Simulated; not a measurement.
## Run report: SiH2F, geometry relaxation

SiH2F, multiplicity 2, computed with B3LYP/def2-SVP, UKS.

Figures and captions count atoms from 1; the log counts them from 0 in places.

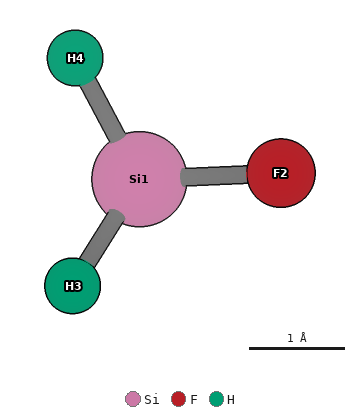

*The structure as given in the input (ball-and-stick view, seen on its broad side; atoms are numbered from 1 in the order of the input).*

Bond lengths as drawn: F–Si 1.60 Å and H–Si 1.49 Å.

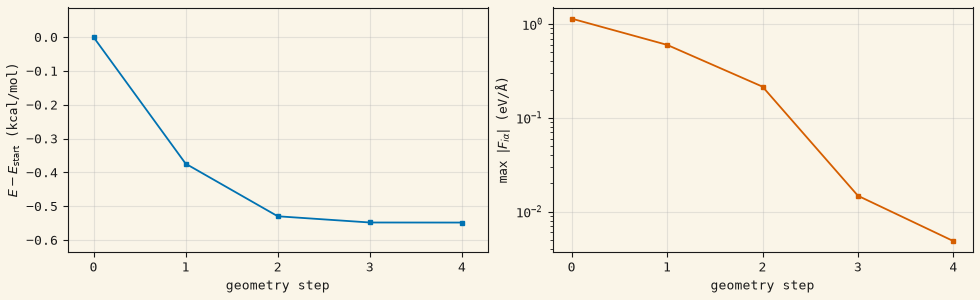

*Progress of the relaxation, step by step (the first geometry is step 0 here and step 1 in the log).*

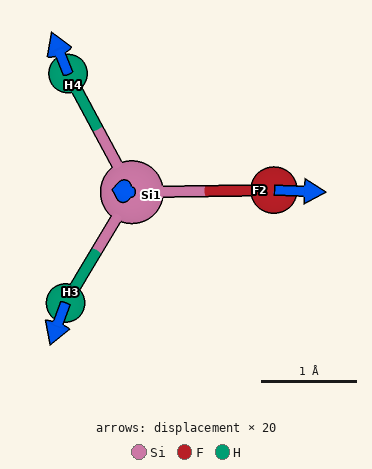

*The starting structure with the displacements as blue arrows, magnified 20 times (ball-and-stick view, seen on its broad side). The two geometries are laid on each other by the best rigid fit.*

F2 moves most after the best rigid fit: 0.028 Å. Largest moves by element: F 0.028 Å, H 0.025 Å, Si 0.016 Å. Among the contacts that change: Si1–F2 1.601 → 1.633 Å, Si1–H3 1.486 → 1.498 Å. After 4 geometry steps the energy has fallen by 0.55 kcal/mol. The largest force component goes from 1.1 to 0.0049 eV/Å. (Atoms are counted from 1 in the order of the input.)

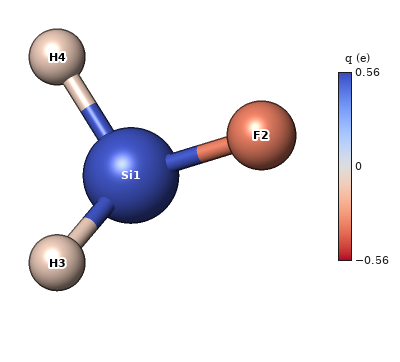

*Mulliken charges, as the colour of each atom (ball-and-stick view, seen at a tilt; atoms are numbered from 1 in the order of the input).*

By element: Si +0.53, F −0.34 and H −0.09 e.

The input and output of the run follow.

The input:
```yaml
crystal:
  periodic: [false, false, false]
  atoms:
    - {symbol: Si, position_ang: [0.588600, -0.157300, 0.392500]}
    - {symbol: F, position_ang: [0.652600, -1.749500, 0.550500]}
    - {symbol: H, position_ang: [0.509900, 0.430600, 1.755300]}
    - {symbol: H, position_ang: [1.854000, 0.282500, -0.251700]}
basis:
  gaussian:
    orbitals: def2-SVP
magnetization:
  spin_polarized: true
  initial_magnetization: 1
hamiltonian:
  xc: {name: B3LYP}
relax: {}
```

Launched with:
```bash
dft run run.yaml --threads 1 --pin off --max-ram 3480MiB --events-out events.jsonl --progress --plain --runs-dir runs
```

Output:
```
The last accepted step is kept in runs//last_step.txt (removed where the run ends without a failure and the disk answers)
Functional definition: B3LYP
  name "B3LYP"
  parameter a0 = 0.2
  parameter ax = 0.72
  parameter ac = 0.81
  exchange = (1 - a0 - ax)*slater_x + ax*b88_x + a0*exact_x
  correlation = (1 - ac)*vwn_rpa_c + ac*lyp_c
419 factors; integrals over basis functions are off by at most 4.4e-4 eV
mean field evaluation 1: about -10621.1963 eV, gradient 2.1e1 eV
mean field evaluation 2: about -10618.6994 eV, gradient 3.6e1 eV
mean field evaluation 4: about -10622.6098 eV, gradient 3.1e-1 eV
mean field evaluation 8: about -10622.6132 eV, gradient 2.5e-2 eV
mean field -10622.61319034 eV, -390.3738344792 hartree, gradient 3.2e-5 eV, S^2 0.751031; 0 other end points of the search recorded, 0 dependent functions left out
the calculation of the forces begins
reference -10622.61337109 eV, -390.3738411216 hartree; 13, 12 occupied and 29, 30 virtual orbitals, 419 factors
relax step   1: F+E_penalty+E_count = -10622.61319034 eV  Δ(F+E_penalty+E_count) = +0.000e0 eV  max|allowed force component| = 1.145e0 eV/Å  Δτ_max = 0.0000 Å  (24 SCF iters, accepted)
these checks for a lower state are left out or cut short: starts, cluster_reference, orbital_swaps, neighbouring_geometries, increment
419 factors; integrals over basis functions are off by at most 4.5e-4 eV
mean field evaluation 16: about -10622.6177 eV, gradient 1.4e0 eV
mean field -10622.62941478 eV, -390.3744307163 hartree, gradient 3.0e-5 eV, S^2 0.751019; 0 other end points of the search recorded, 0 dependent functions left out
the calculation of the forces begins
reference -10622.62959680 eV, -390.3744374054 hartree; 13, 12 occupied and 29, 30 virtual orbitals, 419 factors
relax step   2: F+E_penalty+E_count = -10622.62941478 eV  Δ(F+E_penalty+E_count) = -1.622e-2 eV  max|allowed force component| = 6.014e-1 eV/Å  Δτ_max = 0.0348 Å  (24 SCF iters, accepted)
these checks for a lower state are left out or cut short: starts, cluster_reference, orbital_swaps, neighbouring_geometries, increment
419 factors; integrals over basis functions are off by at most 4.5e-4 eV
mean field -10622.63615651 eV, -390.3746784702 hartree, gradient 3.3e-5 eV, S^2 0.751030; 0 other end points of the search recorded, 0 dependent functions left out
the calculation of the forces begins
reference -10622.63633778 eV, -390.3746851320 hartree; 13, 12 occupied and 29, 30 virtual orbitals, 419 factors
relax step   3: F+E_penalty+E_count = -10622.63615651 eV  Δ(F+E_penalty+E_count) = -6.742e-3 eV  max|allowed force component| = 2.154e-1 eV/Å  Δτ_max = 0.0127 Å  (24 SCF iters, accepted)
these checks for a lower state are left out or cut short: starts, cluster_reference, orbital_swaps, neighbouring_geometries, increment
419 factors; integrals over basis functions are off by at most 4.6e-4 eV
mean field -10622.63695532 eV, -390.3747078260 hartree, gradient 2.3e-5 eV, S^2 0.751035; 0 other end points of the search recorded, 0 dependent functions left out
the calculation of the forces begins
reference -10622.63713627 eV, -390.3747144758 hartree; 13, 12 occupied and 29, 30 virtual orbitals, 419 factors
relax step   4: F+E_penalty+E_count = -10622.63695532 eV  Δ(F+E_penalty+E_count) = -7.988e-4 eV  max|allowed force component| = 1.476e-2 eV/Å  Δτ_max = 0.0044 Å  (23 SCF iters, accepted)
these checks for a lower state are left out or cut short: starts, cluster_reference, orbital_swaps, neighbouring_geometries, increment
419 factors; integrals over basis functions are off by at most 4.6e-4 eV
mean field evaluation 32: about -10622.6353 eV, gradient 2.7e-2 eV
mean field -10622.63696288 eV, -390.3747081040 hartree, gradient 1.7e-5 eV, S^2 0.751035; 0 other end points of the search recorded, 0 dependent functions left out
the calculation of the forces begins
reference -10622.63714379 eV, -390.3747147524 hartree; 13, 12 occupied and 29, 30 virtual orbitals, 419 factors
relax step   5: F+E_penalty+E_count = -10622.63696288 eV  Δ(F+E_penalty+E_count) = -7.565e-6 eV  max|allowed force component| = 4.850e-3 eV/Å  Δτ_max = 0.0005 Å  (18 SCF iters, accepted)
419 factors; integrals over basis functions are off by at most 4.6e-4 eV
mean field -10622.63696288 eV, -390.3747081040 hartree, gradient 1.7e-5 eV, S^2 0.751035; 1 other end points of the search recorded, 0 dependent functions left out
the calculation of the forces begins
reference -10622.63714379 eV, -390.3747147524 hartree; 13, 12 occupied and 29, 30 virtual orbitals, 419 factors
Total energy: -10622.63714379 eV, -390.3747147524 hartree
Atom 0 at     0.601413    -0.150371     0.399969 Å, force     0.001129     0.004850     0.000433 eV/Å
Atom 1 at     0.644439    -1.776271     0.547910 Å, force     0.000920    -0.000482     0.000634 eV/Å
Atom 2 at     0.494968     0.441363     1.771621 Å, force    -0.000861    -0.002196    -0.000785 eV/Å
Atom 3 at     1.864280     0.291579    -0.272901 Å, force    -0.001188    -0.002173    -0.000282 eV/Å
Dipole moment:    -0.017931     0.285017    -0.032893 e Å
```

Trajectory as extended XYZ (Å, eV, eV/Å), 5 frames, from step=1 to step=5:
```
4
Properties=species:S:1:pos:R:3:forces:R:3 step=1 energy=-10622.61319
Si    0.5886   -0.1573    0.3925   -0.0128   0.9376  -0.0866
F     0.6526   -1.7495    0.5505   -0.0218  -1.1454   0.0735
H     0.5099    0.4306    1.7553   -0.1061   0.1157   0.1934
H     1.8540    0.2825   -0.2517    0.1407   0.0922  -0.1803
4
Properties=species:S:1:pos:R:3:forces:R:3 step=2 energy=-10622.62941
Si    0.6148   -0.1557    0.4095   -0.1623   0.6014  -0.1549
F     0.6421   -1.7651    0.5454    0.0490  -0.5937   0.0772
H     0.4840    0.4391    1.7762    0.0710  -0.0057   0.0180
H     1.8641    0.2879   -0.2845    0.0423  -0.0019   0.0597
4
Properties=species:S:1:pos:R:3:forces:R:3 step=3 energy=-10622.63616
Si    0.6047   -0.1527    0.4024   -0.0417   0.2154  -0.0444
F     0.6438   -1.7726    0.5471    0.0162  -0.2066   0.0263
H     0.4925    0.4408    1.7725    0.0160  -0.0049   0.0043
H     1.8641    0.2907   -0.2754    0.0095  -0.0039   0.0138
4
Properties=species:S:1:pos:R:3:forces:R:3 step=4 energy=-10622.63695
Si    0.6015   -0.1508    0.4001    0.0012   0.0148  -0.0001
F     0.6442   -1.7766    0.5478    0.0029  -0.0033   0.0021
H     0.4951    0.4418    1.7716   -0.0006  -0.0059  -0.0032
H     1.8643    0.2920   -0.2728   -0.0035  -0.0056   0.0012
4
Properties=species:S:1:pos:R:3:forces:R:3 step=5 energy=-10622.63696
Si    0.6014   -0.1504    0.4000    0.0011   0.0049   0.0004
F     0.6444   -1.7763    0.5479    0.0009  -0.0005   0.0006
H     0.4950    0.4414    1.7716   -0.0009  -0.0022  -0.0008
H     1.8643    0.2916   -0.2729   -0.0012  -0.0022  -0.0003
```

Summary:

| quantity | value |
| --- | --- |
| outcome | converged |
| total energy | −390.374715 hartree |
| basis functions | 42 |
| largest force | 0.005 eV/Å |
| ⟨S²⟩ | 0.751 |
| SCF solution under orbital rotations | stable |
| dipole moment | 1.38 D |
| hardware | 1 thread of Arm Neoverse V1, 24 GiB of memory available, shared host |
| wall time | 6.6 s |
| peak memory | 0.11 GiB |
